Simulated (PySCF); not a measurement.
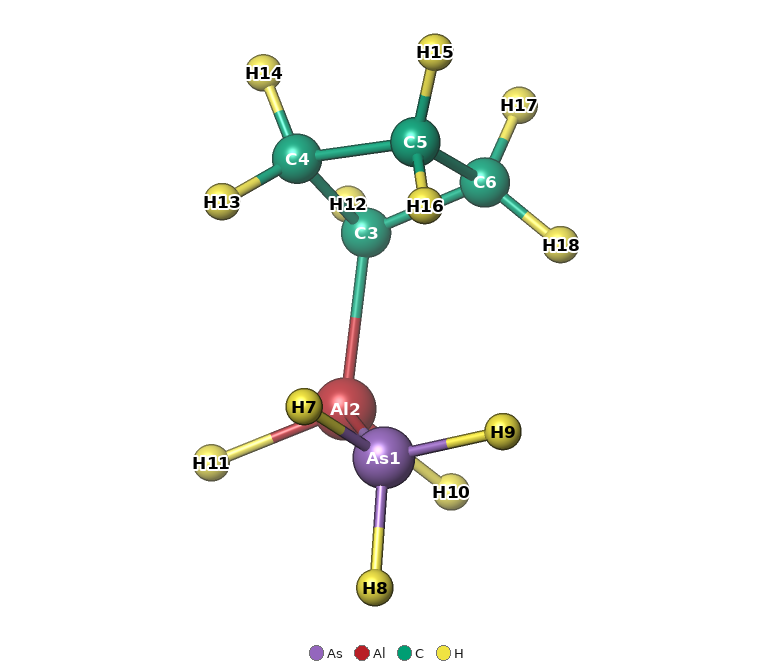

Atoms fade into the background with distance from the viewer. The computed structure is the end point of a PBE0-D3(BJ)/def2-SVP optimisation. No frequency run is at hand to confirm it as a minimum.

What is the conformation of the ring C3–C4–C5–C6?

It is puckered (butterfly). The Cremer–Pople amplitude Q is 0.21 Å.

Give the torsion angles round the ring, beginning with the bond from its second to its third atom.

16°, −16°, 15°, −15°.

The PBE0-D3(BJ)/def2-SVP geometry optimisation behind this (18 atoms in its input) took 4.4 min of wall time on one thread (processor not recorded).
